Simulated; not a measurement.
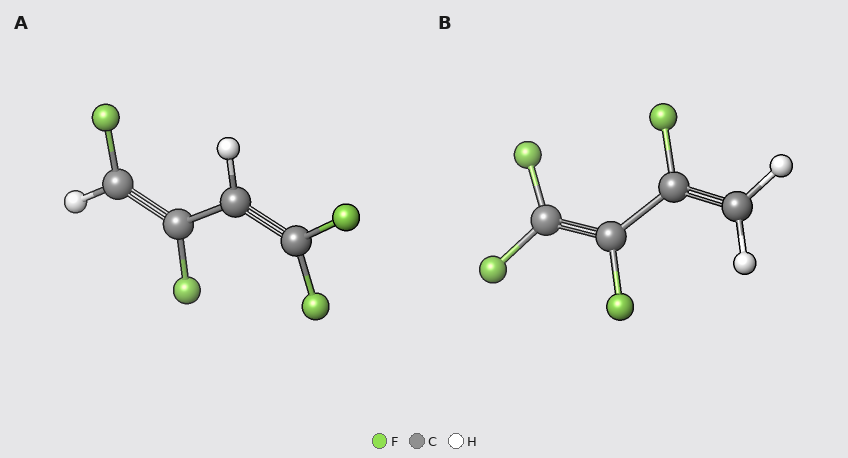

2 stationary structures of one formula. Geometries: PBE0-D4/def2-TZVP. Electronic energies: CCSD(T)/CBS (MP2 limit from def2-TZVPP and def2-QZVPP plus CCSD(T) − MP2), without zero-point energy. Each is one conformer, not always the lowest.

### Which is lowest in energy, and by how much?

A is lowest (a minimum); B lies 3.6 kcal/mol above it (a minimum). A is `F/C=C(/F)C=C(F)F`, B is `C=C(F)C(F)=C(F)F`.

Give E(B) − E(A) in kcal/mol at these levels too: RHF-MP2 (frozen core)/def2-QZVPP; ωB97M-V/def2-TZVPP; BHLYP-D4/def2-TZVPP; r2SCANh-D4/def2-TZVPP; HSE06 (plane-wave form)-D4/def2-TZVPP; B3LYP-D4/def2-TZVPP; PBE-D4/def2-TZVPP; BLYP-D4/def2-TZVPP.

| level | E(B) − E(A) (kcal/mol) |
| --- | --- |
| RHF-MP2 (frozen core)/def2-QZVPP | +4.1 |
| ωB97M-V/def2-TZVPP | +3.7 |
| BHLYP-D4/def2-TZVPP | +3.8 |
| r2SCANh-D4/def2-TZVPP | +3.7 |
| HSE06 (plane-wave form)-D4/def2-TZVPP | +4.0 |
| B3LYP-D4/def2-TZVPP | +3.9 |
| PBE-D4/def2-TZVPP | +4.1 |
| BLYP-D4/def2-TZVPP | +4.0 |

Time and hardware: 16 of the runs behind this (inputs of 10 atoms) needed 1.5 to 21 s of wall time each (median 2.8 s), on 8 threads of Arm Neoverse V1 or Arm Neoverse V2. The hosts were shared, so the times are rough. The program was a development build.
